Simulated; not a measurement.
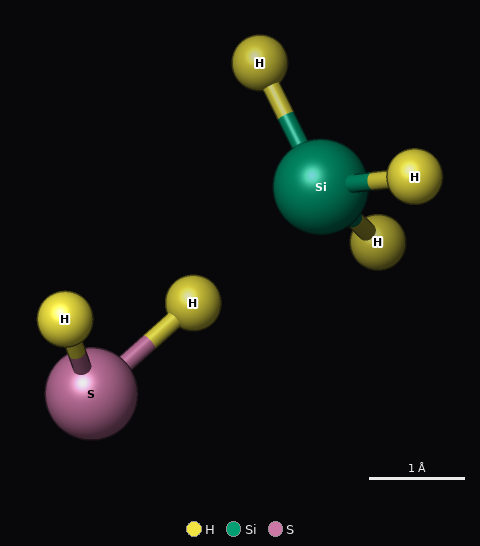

**Figure 1.** The structure as given in the input (ball-and-stick view, seen at a tilt).

**SiH5S: molecular dynamics (part 1 of 3)**

System: SiH5S, multiplicity 2.
Method: UKS B3LYP-D4/def2-mTZVP.

It belongs to a series of runs on one base structure; here: dynamics from the highest image of the converged band.

### Input
```yaml
crystal:
  periodic: [false, false, false]
  atoms:
    - { symbol: H, position_ang: [0.248047, -0.09126, -0.822559] }
    - { symbol: Si, position_ang: [-0.299473, -0.328121, 0.972654] }
    - { symbol: S, position_ang: [0.677274, 0.134351, -2.250191] }
    - { symbol: H, position_ang: [-0.431205, -1.792121, 1.153661] }
    - { symbol: H, position_ang: [-1.597212, 0.362136, 1.155419] }
    - { symbol: H, position_ang: [0.744053, 0.238526, 1.858049] }
    - { symbol: H, position_ang: [0.658317, 1.476491, -2.067032] }
magnetization:
  spin_polarized: true
  initial_magnetization: 1
basis:
  gaussian: { orbitals: def2-mTZVP }
hamiltonian:
  xc: b3lyp
  dispersion: d4
md:
  timestep: 0.5
  n_steps: 200
  ensemble: nve
  temperature: 300.0
  initial_velocities: maxwell_boltzmann
  seed: 2635
```

Run on 2 threads of Arm Neoverse V2, 24 GiB of memory available, shared host.

Command:
```bash
dft run input.yaml --threads 2 --pin off --max-ram 3072MiB --backend cpu --events-out ev --progress --plain --runs-dir out
```

### Output
```
Engine: dft, aarch64-unknown-linux-gnu
Functional definition: B3LYP
  parameter a0 = 0.2
  parameter ax = 0.72
  parameter ac = 0.81
  exchange = (1 - a0 - ax)*slater_x + ax*b88_x + a0*exact_x
  correlation = (1 - ac)*vwn_rpa_c + ac*lyp_c
598 factors; integrals over basis functions are off by at most 7.1e-4 eV
mean field evaluation 1: about -18793.1682 eV, gradient 1.0e1 eV
mean field evaluation 2: about -18793.3850 eV, gradient 9.1e0 eV
mean field evaluation 4: about -18793.8248 eV, gradient 4.7e-1 eV
mean field evaluation 8: about -18793.8246 eV, gradient 1.2e-2 eV
mean field -18793.82457425 eV, -690.6603141919 hartree, gradient 3.7e-5 eV, S^2 0.755076; 0 other end points of the search recorded, 0 dependent functions left out
the calculation of the forces begins
reference -18793.82482989 eV, -690.6603235865 hartree; 18, 17 occupied and 41, 42 virtual orbitals, 598 factors
md step     0: t =     0.00 fs  T =   300.0 K  F+E_penalty+E_count = -18793.99114082 eV  E_kin = 0.193890 eV  conserved = -18793.79725082 eV  (25 SCF iters)
these checks for a lower state are left out or cut short: starts, cluster_reference, orbital_swaps, neighbouring_geometries, increment
598 factors; integrals over basis functions are off by at most 7.1e-4 eV
mean field evaluation 16: about -18793.8240 eV, gradient 1.9e-3 eV
mean field -18793.82203421 eV, -690.6602208473 hartree, gradient 2.2e-5 eV, S^2 0.754953; 0 other end points of the search recorded, 0 dependent functions left out
the calculation of the forces begins
reference -18793.82228973 eV, -690.6602302375 hartree; 18, 17 occupied and 41, 42 virtual orbitals, 598 factors
md step     1: t =     0.50 fs  T =   296.6 K  F+E_penalty+E_count = -18793.98895389 eV  E_kin = 0.191719 eV  conserved = -18793.79723498 eV  (28 SCF iters)
[... from here on the SCF iterations and repeated set-up lines of each step are left out, up to the last step ...]
md step     2: t =     1.00 fs  T =   287.8 K  F+E_penalty+E_count = -18793.98319171 eV  E_kin = 0.186009 eV  conserved = -18793.79718258 eV  (27 SCF iters)
md step     3: t =     1.50 fs  T =   274.8 K  F+E_penalty+E_count = -18793.97469683 eV  E_kin = 0.177595 eV  conserved = -18793.79710181 eV  (28 SCF iters)
md step     4: t =     2.00 fs  T =   259.5 K  F+E_penalty+E_count = -18793.96475263 eV  E_kin = 0.167745 eV  conserved = -18793.79700795 eV  (25 SCF iters)
md step     5: t =     2.50 fs  T =   244.3 K  F+E_penalty+E_count = -18793.95484204 eV  E_kin = 0.157922 eV  conserved = -18793.79692042 eV  (24 SCF iters)
md step     6: t =     3.00 fs  T =   231.3 K  F+E_penalty+E_count = -18793.94634372 eV  E_kin = 0.149485 eV  conserved = -18793.79685828 eV  (24 SCF iters)
md step     7: t =     3.50 fs  T =   221.9 K  F+E_penalty+E_count = -18793.94023818 eV  E_kin = 0.143404 eV  conserved = -18793.79683464 eV  (24 SCF iters)
md step     8: t =     4.00 fs  T =   216.7 K  F+E_penalty+E_count = -18793.93690448 eV  E_kin = 0.140051 eV  conserved = -18793.79685314 eV  (23 SCF iters)
md step     9: t =     4.50 fs  T =   215.3 K  F+E_penalty+E_count = -18793.93606411 eV  E_kin = 0.139157 eV  conserved = -18793.79690687 eV  (24 SCF iters)
md step    10: t =     5.00 fs  T =   216.5 K  F+E_penalty+E_count = -18793.93688649 eV  E_kin = 0.139906 eV  conserved = -18793.79698081 eV  (24 SCF iters)
md step    11: t =     5.50 fs  T =   218.4 K  F+E_penalty+E_count = -18793.93821995 eV  E_kin = 0.141164 eV  conserved = -18793.79705638 eV  (23 SCF iters)
md step    12: t =     6.00 fs  T =   219.3 K  F+E_penalty+E_count = -18793.93887823 eV  E_kin = 0.141761 eV  conserved = -18793.79711679 eV  (24 SCF iters)
md step    13: t =     6.50 fs  T =   217.8 K  F+E_penalty+E_count = -18793.93790445 eV  E_kin = 0.140754 eV  conserved = -18793.79715057 eV  (23 SCF iters)
md step    14: t =     7.00 fs  T =   212.9 K  F+E_penalty+E_count = -18793.93475435 eV  E_kin = 0.137601 eV  conserved = -18793.79715317 eV  (24 SCF iters)
md step    15: t =     7.50 fs  T =   204.6 K  F+E_penalty+E_count = -18793.92937175 eV  E_kin = 0.132245 eV  conserved = -18793.79712669 eV  (24 SCF iters)
md step    16: t =     8.00 fs  T =   193.5 K  F+E_penalty+E_count = -18793.92216039 eV  E_kin = 0.125082 eV  conserved = -18793.79707811 eV  (24 SCF iters)
md step    17: t =     8.50 fs  T =   180.8 K  F+E_penalty+E_count = -18793.91387727 eV  E_kin = 0.116860 eV  conserved = -18793.79701715 eV  (24 SCF iters)
md step    18: t =     9.00 fs  T =   167.9 K  F+E_penalty+E_count = -18793.90548054 eV  E_kin = 0.108526 eV  conserved = -18793.79695424 eV  (24 SCF iters)
md step    19: t =     9.50 fs  T =   156.4 K  F+E_penalty+E_count = -18793.89796340 eV  E_kin = 0.101064 eV  conserved = -18793.79689908 eV  (24 SCF iters)
md step    20: t =    10.00 fs  T =   147.5 K  F+E_penalty+E_count = -18793.89219876 eV  E_kin = 0.095339 eV  conserved = -18793.79685942 eV  (26 SCF iters)
md step    21: t =    10.50 fs  T =   142.3 K  F+E_penalty+E_count = -18793.88881303 eV  E_kin = 0.091973 eV  conserved = -18793.79684051 eV  (24 SCF iters)
md step    22: t =    11.00 fs  T =   141.2 K  F+E_penalty+E_count = -18793.88810078 eV  E_kin = 0.091256 eV  conserved = -18793.79684470 eV  (24 SCF iters)
md step    23: t =    11.50 fs  T =   144.1 K  F+E_penalty+E_count = -18793.88998758 eV  E_kin = 0.093117 eV  conserved = -18793.79687102 eV  (24 SCF iters)
md step    24: t =    12.00 fs  T =   150.3 K  F+E_penalty+E_count = -18793.89404507 eV  E_kin = 0.097130 eV  conserved = -18793.79691539 eV  (24 SCF iters)
md step    25: t =    12.50 fs  T =   158.7 K  F+E_penalty+E_count = -18793.89955612 eV  E_kin = 0.102585 eV  conserved = -18793.79697101 eV  (25 SCF iters)
md step    26: t =    13.00 fs  T =   168.0 K  F+E_penalty+E_count = -18793.90562298 eV  E_kin = 0.108594 eV  conserved = -18793.79702930 eV  (27 SCF iters)
md step    27: t =    13.50 fs  T =   176.7 K  F+E_penalty+E_count = -18793.91130282 eV  E_kin = 0.114222 eV  conserved = -18793.79708124 eV  (28 SCF iters)
md step    28: t =    14.00 fs  T =   183.6 K  F+E_penalty+E_count = -18793.91574980 eV  E_kin = 0.118631 eV  conserved = -18793.79711907 eV  (28 SCF iters)
md step    29: t =    14.50 fs  T =   187.5 K  F+E_penalty+E_count = -18793.91834057 eV  E_kin = 0.121203 eV  conserved = -18793.79713718 eV  (28 SCF iters)
md step    30: t =    15.00 fs  T =   188.2 K  F+E_penalty+E_count = -18793.91876847 eV  E_kin = 0.121636 eV  conserved = -18793.79713222 eV  (28 SCF iters)
md step    31: t =    15.50 fs  T =   185.7 K  F+E_penalty+E_count = -18793.91710105 eV  E_kin = 0.119998 eV  conserved = -18793.79710320 eV  (28 SCF iters)
md step    32: t =    16.00 fs  T =   180.6 K  F+E_penalty+E_count = -18793.91379711 eV  E_kin = 0.116745 eV  conserved = -18793.79705205 eV  (28 SCF iters)
md step    33: t =    16.50 fs  T =   174.4 K  F+E_penalty+E_count = -18793.90967373 eV  E_kin = 0.112689 eV  conserved = -18793.79698451 eV  (28 SCF iters)
md step    34: t =    17.00 fs  T =   168.5 K  F+E_penalty+E_count = -18793.90581012 eV  E_kin = 0.108900 eV  conserved = -18793.79691057 eV  (28 SCF iters)
md step    35: t =    17.50 fs  T =   164.8 K  F+E_penalty+E_count = -18793.90338581 eV  E_kin = 0.106542 eV  conserved = -18793.79684344 eV  (28 SCF iters)
md step    36: t =    18.00 fs  T =   165.1 K  F+E_penalty+E_count = -18793.90347204 eV  E_kin = 0.106675 eV  conserved = -18793.79679669 eV  (28 SCF iters)
md step    37: t =    18.50 fs  T =   170.3 K  F+E_penalty+E_count = -18793.90682053 eV  E_kin = 0.110040 eV  conserved = -18793.79678056 eV  (28 SCF iters)
md step    38: t =    19.00 fs  T =   180.9 K  F+E_penalty+E_count = -18793.91370546 eV  E_kin = 0.116906 eV  conserved = -18793.79679902 eV  (28 SCF iters)
md step    39: t =    19.50 fs  T =   196.5 K  F+E_penalty+E_count = -18793.92386436 eV  E_kin = 0.127016 eV  conserved = -18793.79684834 eV  (28 SCF iters)
md step    40: t =    20.00 fs  T =   216.1 K  F+E_penalty+E_count = -18793.93655574 eV  E_kin = 0.139637 eV  conserved = -18793.79691881 eV  (35 SCF iters)
md step    41: t =    20.50 fs  T =   237.8 K  F+E_penalty+E_count = -18793.95071151 eV  E_kin = 0.153714 eV  conserved = -18793.79699778 eV  (27 SCF iters)
md step    42: t =    21.00 fs  T =   260.0 K  F+E_penalty+E_count = -18793.96513533 eV  E_kin = 0.168062 eV  conserved = -18793.79707374 eV  (27 SCF iters)
md step    43: t =    21.50 fs  T =   280.9 K  F+E_penalty+E_count = -18793.97868832 eV  E_kin = 0.181550 eV  conserved = -18793.79713875 eV  (28 SCF iters)
md step    44: t =    22.00 fs  T =   299.0 K  F+E_penalty+E_count = -18793.99042025 eV  E_kin = 0.193231 eV  conserved = -18793.79718947 eV  (27 SCF iters)
md step    45: t =    22.50 fs  T =   313.2 K  F+E_penalty+E_count = -18793.99962973 eV  E_kin = 0.202404 eV  conserved = -18793.79722622 eV  (27 SCF iters)
md step    46: t =    23.00 fs  T =   322.8 K  F+E_penalty+E_count = -18794.00586658 eV  E_kin = 0.208616 eV  conserved = -18793.79725059 eV  (27 SCF iters)
md step    47: t =    23.50 fs  T =   327.5 K  F+E_penalty+E_count = -18794.00890947 eV  E_kin = 0.211647 eV  conserved = -18793.79726295 eV  (28 SCF iters)
md step    48: t =    24.00 fs  T =   327.2 K  F+E_penalty+E_count = -18794.00875647 eV  E_kin = 0.211496 eV  conserved = -18793.79726069 eV  (29 SCF iters)
md step    49: t =    24.50 fs  T =   322.5 K  F+E_penalty+E_count = -18794.00565521 eV  E_kin = 0.208417 eV  conserved = -18793.79723773 eV  (28 SCF iters)
md step    50: t =    25.00 fs  T =   314.1 K  F+E_penalty+E_count = -18794.00017559 eV  E_kin = 0.202988 eV  conserved = -18793.79718752 eV  (30 SCF iters)
md step    51: t =    25.50 fs  T =   303.5 K  F+E_penalty+E_count = -18793.99328825 eV  E_kin = 0.196181 eV  conserved = -18793.79710755 eV  (30 SCF iters)
md step    52: t =    26.00 fs  T =   293.0 K  F+E_penalty+E_count = -18793.98638102 eV  E_kin = 0.189376 eV  conserved = -18793.79700484 eV  (30 SCF iters)
md step    53: t =    26.50 fs  T =   285.1 K  F+E_penalty+E_count = -18793.98113638 eV  E_kin = 0.184238 eV  conserved = -18793.79689860 eV  (30 SCF iters)
md step    54: t =    27.00 fs  T =   282.2 K  F+E_penalty+E_count = -18793.97923149 eV  E_kin = 0.182413 eV  conserved = -18793.79681826 eV  (30 SCF iters)
md step    55: t =    27.50 fs  T =   286.4 K  F+E_penalty+E_count = -18793.98189892 eV  E_kin = 0.185105 eV  conserved = -18793.79679442 eV  (31 SCF iters)
md step    56: t =    28.00 fs  T =   298.1 K  F+E_penalty+E_count = -18793.98947974 eV  E_kin = 0.192633 eV  conserved = -18793.79684631 eV  (31 SCF iters)
md step    57: t =    28.50 fs  T =   315.9 K  F+E_penalty+E_count = -18794.00115159 eV  E_kin = 0.204180 eV  conserved = -18793.79697153 eV  (31 SCF iters)
md step    58: t =    29.00 fs  T =   337.0 K  F+E_penalty+E_count = -18794.01497905 eV  E_kin = 0.217835 eV  conserved = -18793.79714402 eV  (31 SCF iters)
md step    59: t =    29.50 fs  T =   357.4 K  F+E_penalty+E_count = -18794.02831401 eV  E_kin = 0.230992 eV  conserved = -18793.79732192 eV  (31 SCF iters, 3 dispersion substeps)
md step    60: t =    30.00 fs  T =   372.8 K  F+E_penalty+E_count = -18794.03843016 eV  E_kin = 0.240969 eV  conserved = -18793.79746141 eV  (31 SCF iters, 3 dispersion substeps)
md step    61: t =    30.50 fs  T =   380.1 K  F+E_penalty+E_count = -18794.04318682 eV  E_kin = 0.245656 eV  conserved = -18793.79753047 eV  (31 SCF iters, 3 dispersion substeps)
md step    62: t =    31.00 fs  T =   377.5 K  F+E_penalty+E_count = -18794.04151909 eV  E_kin = 0.244002 eV  conserved = -18793.79751673 eV  (31 SCF iters, 3 dispersion substeps)
md step    63: t =    31.50 fs  T =   365.5 K  F+E_penalty+E_count = -18794.03363140 eV  E_kin = 0.236203 eV  conserved = -18793.79742863 eV  (31 SCF iters, 3 dispersion substeps)
md step    64: t =    32.00 fs  T =   345.9 K  F+E_penalty+E_count = -18794.02087343 eV  E_kin = 0.223583 eV  conserved = -18793.79729080 eV  (38 SCF iters, 3 dispersion substeps)
md step    65: t =    32.50 fs  T =   322.2 K  F+E_penalty+E_count = -18794.00536579 eV  E_kin = 0.208230 eV  conserved = -18793.79713616 eV  (31 SCF iters, 3 dispersion substeps)
md step    66: t =    33.00 fs  T =   297.8 K  F+E_penalty+E_count = -18793.98949497 eV  E_kin = 0.192498 eV  conserved = -18793.79699738 eV  (31 SCF iters, 3 dispersion substeps)
md step    67: t =    33.50 fs  T =   276.2 K  F+E_penalty+E_count = -18793.97541218 eV  E_kin = 0.178514 eV  conserved = -18793.79689855 eV  (32 SCF iters, 3 dispersion substeps)
md step    68: t =    34.00 fs  T =   259.6 K  F+E_penalty+E_count = -18793.96465695 eV  E_kin = 0.167806 eV  conserved = -18793.79685080 eV  (28 SCF iters, 3 dispersion substeps)
md step    69: t =    34.50 fs  T =   249.3 K  F+E_penalty+E_count = -18793.95797860 eV  E_kin = 0.161127 eV  conserved = -18793.79685145 eV  (28 SCF iters, 3 dispersion substeps)
md step    70: t =    35.00 fs  T =   245.2 K  F+E_penalty+E_count = -18793.95536947 eV  E_kin = 0.158482 eV  conserved = -18793.79688716 eV  (28 SCF iters, 3 dispersion substeps)
md step    71: t =    35.50 fs  T =   246.5 K  F+E_penalty+E_count = -18793.95626434 eV  E_kin = 0.159325 eV  conserved = -18793.79693955 eV  (28 SCF iters, 3 dispersion substeps)
md step    72: t =    36.00 fs  T =   251.9 K  F+E_penalty+E_count = -18793.95982256 eV  E_kin = 0.162832 eV  conserved = -18793.79699073 eV  (28 SCF iters, 3 dispersion substeps)
md step    73: t =    36.50 fs  T =   260.2 K  F+E_penalty+E_count = -18793.96520529 eV  E_kin = 0.168177 eV  conserved = -18793.79702802 eV  (28 SCF iters, 3 dispersion substeps)
md step    74: t =    37.00 fs  T =   270.4 K  F+E_penalty+E_count = -18793.97177914 eV  E_kin = 0.174734 eV  conserved = -18793.79704562 eV  (31 SCF iters, 3 dispersion substeps)
md step    75: t =    37.50 fs  T =   281.9 K  F+E_penalty+E_count = -18793.97921358 eV  E_kin = 0.182169 eV  conserved = -18793.79704477 eV  (32 SCF iters, 3 dispersion substeps)
md step    76: t =    38.00 fs  T =   294.7 K  F+E_penalty+E_count = -18793.98747006 eV  E_kin = 0.190438 eV  conserved = -18793.79703229 eV  (31 SCF iters, 3 dispersion substeps)
md step    77: t =    38.50 fs  T =   309.0 K  F+E_penalty+E_count = -18793.99670277 eV  E_kin = 0.199684 eV  conserved = -18793.79701858 eV  (31 SCF iters, 3 dispersion substeps)
md step    78: t =    39.00 fs  T =   325.1 K  F+E_penalty+E_count = -18794.00710259 eV  E_kin = 0.210087 eV  conserved = -18793.79701524 eV  (31 SCF iters, 3 dispersion substeps)
md step    79: t =    39.50 fs  T =   343.0 K  F+E_penalty+E_count = -18794.01872114 eV  E_kin = 0.221689 eV  conserved = -18793.79703260 eV  (31 SCF iters, 3 dispersion substeps)
md step    80: t =    40.00 fs  T =   362.4 K  F+E_penalty+E_count = -18794.03131483 eV  E_kin = 0.234238 eV  conserved = -18793.79707705 eV  (31 SCF iters, 3 dispersion substeps)
md step    81: t =    40.50 fs  T =   382.3 K  F+E_penalty+E_count = -18794.04425070 eV  E_kin = 0.247102 eV  conserved = -18793.79714832 eV  (31 SCF iters, 3 dispersion substeps)
md step    82: t =    41.00 fs  T =   401.2 K  F+E_penalty+E_count = -18794.05651448 eV  E_kin = 0.259277 eV  conserved = -18793.79723784 eV  (31 SCF iters, 3 dispersion substeps)
md step    83: t =    41.50 fs  T =   417.0 K  F+E_penalty+E_count = -18794.06684649 eV  E_kin = 0.269518 eV  conserved = -18793.79732803 eV  (31 SCF iters, 3 dispersion substeps)
md step    84: t =    42.00 fs  T =   428.0 K  F+E_penalty+E_count = -18794.07400719 eV  E_kin = 0.276611 eV  conserved = -18793.79739578 eV  (32 SCF iters, 3 dispersion substeps)
md step    85: t =    42.50 fs  T =   432.8 K  F+E_penalty+E_count = -18794.07712485 eV  E_kin = 0.279707 eV  conserved = -18793.79741830 eV  (32 SCF iters, 3 dispersion substeps)
md step    86: t =    43.00 fs  T =   431.1 K  F+E_penalty+E_count = -18794.07603075 eV  E_kin = 0.278649 eV  conserved = -18793.79738175 eV  (33 SCF iters, 3 dispersion substeps)
md step    87: t =    43.50 fs  T =   424.2 K  F+E_penalty+E_count = -18794.07145053 eV  E_kin = 0.274161 eV  conserved = -18793.79728964 eV  (32 SCF iters, 3 dispersion substeps)
md step    88: t =    44.00 fs  T =   414.3 K  F+E_penalty+E_count = -18794.06493205 eV  E_kin = 0.267766 eV  conserved = -18793.79716592 eV  (33 SCF iters, 3 dispersion substeps)
md step    89: t =    44.50 fs  T =   404.5 K  F+E_penalty+E_count = -18794.05847151 eV  E_kin = 0.261423 eV  conserved = -18793.79704854 eV  (40 SCF iters, 3 dispersion substeps)
md step    90: t =    45.00 fs  T =   397.6 K  F+E_penalty+E_count = -18794.05393565 eV  E_kin = 0.256961 eV  conserved = -18793.79697485 eV  (33 SCF iters, 3 dispersion substeps)
md step    91: t =    45.50 fs  T =   395.4 K  F+E_penalty+E_count = -18794.05249849 eV  E_kin = 0.255533 eV  conserved = -18793.79696514 eV  (33 SCF iters, 3 dispersion substeps)
md step    92: t =    46.00 fs  T =   398.1 K  F+E_penalty+E_count = -18794.05433196 eV  E_kin = 0.257317 eV  conserved = -18793.79701449 eV  (33 SCF iters, 3 dispersion substeps)
md step    93: t =    46.50 fs  T =   404.7 K  F+E_penalty+E_count = -18794.05867113 eV  E_kin = 0.261574 eV  conserved = -18793.79709759 eV  (33 SCF iters, 3 dispersion substeps)
md step    94: t =    47.00 fs  T =   413.1 K  F+E_penalty+E_count = -18794.06418496 eV  E_kin = 0.267002 eV  conserved = -18793.79718315 eV  (33 SCF iters, 3 dispersion substeps)
md step    95: t =    47.50 fs  T =   421.2 K  F+E_penalty+E_count = -18794.06944389 eV  E_kin = 0.272195 eV  conserved = -18793.79724850 eV  (33 SCF iters, 3 dispersion substeps)
md step    96: t =    48.00 fs  T =   427.0 K  F+E_penalty+E_count = -18794.07327225 eV  E_kin = 0.275986 eV  conserved = -18793.79728626 eV  (32 SCF iters, 3 dispersion substeps)
md step    97: t =    48.50 fs  T =   429.5 K  F+E_penalty+E_count = -18794.07488441 eV  E_kin = 0.277583 eV  conserved = -18793.79730111 eV  (33 SCF iters, 3 dispersion substeps)
md step    98: t =    49.00 fs  T =   427.9 K  F+E_penalty+E_count = -18794.07384088 eV  E_kin = 0.276539 eV  conserved = -18793.79730207 eV  (32 SCF iters, 3 dispersion substeps)
md step    99: t =    49.50 fs  T =   421.8 K  F+E_penalty+E_count = -18794.06993387 eV  E_kin = 0.272638 eV  conserved = -18793.79729558 eV  (32 SCF iters, 3 dispersion substeps)
md step   100: t =    50.00 fs  T =   411.3 K  F+E_penalty+E_count = -18794.06310480 eV  E_kin = 0.265823 eV  conserved = -18793.79728209 eV  (32 SCF iters, 3 dispersion substeps)
md step   101: t =    50.50 fs  T =   396.4 K  F+E_penalty+E_count = -18794.05344170 eV  E_kin = 0.256184 eV  conserved = -18793.79725793 eV  (33 SCF iters, 3 dispersion substeps)
md step   102: t =    51.00 fs  T =   377.6 K  F+E_penalty+E_count = -18794.04123927 eV  E_kin = 0.244022 eV  conserved = -18793.79721769 eV  (33 SCF iters, 3 dispersion substeps)
md step   103: t =    51.50 fs  T =   355.7 K  F+E_penalty+E_count = -18794.02707656 eV  E_kin = 0.229918 eV  conserved = -18793.79715820 eV  (32 SCF iters, 3 dispersion substeps)
md step   104: t =    52.00 fs  T =   332.3 K  F+E_penalty+E_count = -18794.01185939 eV  E_kin = 0.214779 eV  conserved = -18793.79708045 eV  (33 SCF iters, 3 dispersion substeps)
md step   105: t =    52.50 fs  T =   309.2 K  F+E_penalty+E_count = -18793.99679733 eV  E_kin = 0.199807 eV  conserved = -18793.79699009 eV  (29 SCF iters, 3 dispersion substeps)
md step   106: t =    53.00 fs  T =   288.4 K  F+E_penalty+E_count = -18793.98330892 eV  E_kin = 0.186413 eV  conserved = -18793.79689641 eV  (29 SCF iters, 3 dispersion substeps)
```

The B3LYP-D4/def2-mTZVP dynamics run behind this (7 atoms in its input) needed 4.4 min of wall time on 2 threads of Arm Neoverse V2. The machine was shared, and the program was a development build.
